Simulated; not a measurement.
# Ga interstitial in GaN: how the atoms around it move

A Ga interstitial in GaN, a crystal with space group F4̄3m: charge state +3, in a supercell of 55 atoms. The atoms were relaxed with PBE.

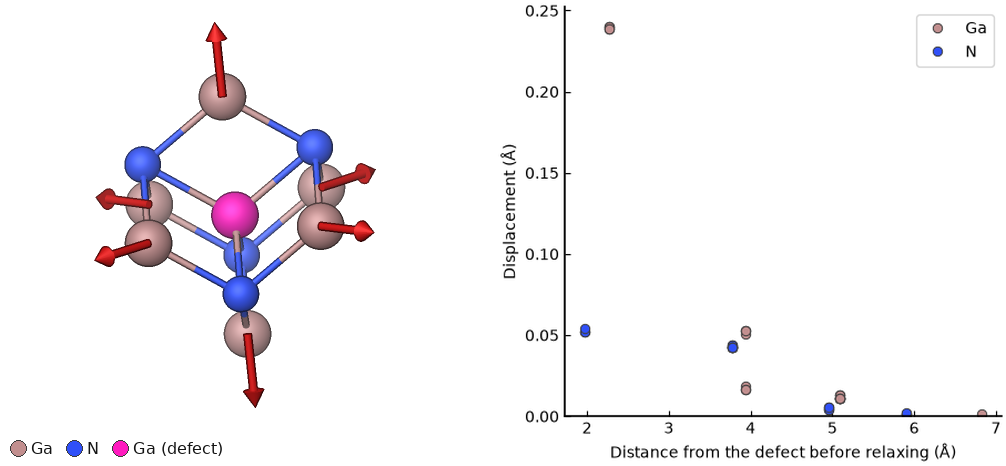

Left: the surroundings of the defect before relaxing, with arrows 6 times as long as the displacements. Right: how far each other atom moves.

The nearest neighbours of the Ga atom are four N. Their distance from it shrinks from 1.97 to 1.92 Å on average. The largest displacement of another atom is 0.24 Å; beyond 4.8 Å, half the shortest distance between a defect and its periodic image, no atom moves by more than 0.02 Å.

Measured cost: 31 s on 4 threads of Arm Neoverse V1, shared host (relaxation of atoms, PBE, Ga28N27, 55 atoms, charge +3, k-mesh 1×1×1, cutoff 420 eV).
